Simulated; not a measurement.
# The potential across Pt(221)

A slab of Pt(221) between vacuum on both sides (PBE-D3(BJ), 22 × 8 k-points in the plane). The curve is the electrostatic potential energy of an electron, averaged over planes parallel to the surface; zero is the Fermi level.

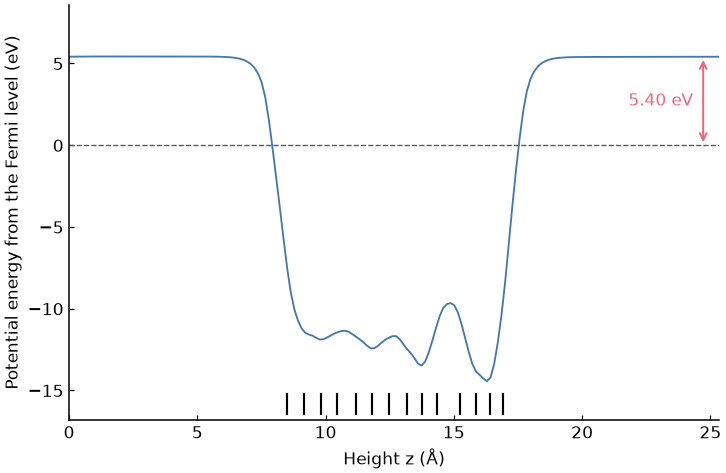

Away from the slab the potential is flat, and its height above the Fermi level is the work function: 5.40 eV on the upper face and 5.43 eV on the lower one. The ticks at the foot mark the 14 atomic layers, 8.4 Å from the first to the last. Near the lower face the layers keep the bulk's spacing, near the upper one they are relaxed. Near the atoms the curve depends on how their cores are smoothed; only its flat parts count here.

Values given without a source come from calculations.

The run (SCF and DOS, PBE-D3(BJ), Pt, 14 atoms, k-mesh 22×8×1, cutoff 420 eV) took 3.1 min on 4 threads of Intel Xeon Platinum 8488C (Sapphire Rapids), shared host.
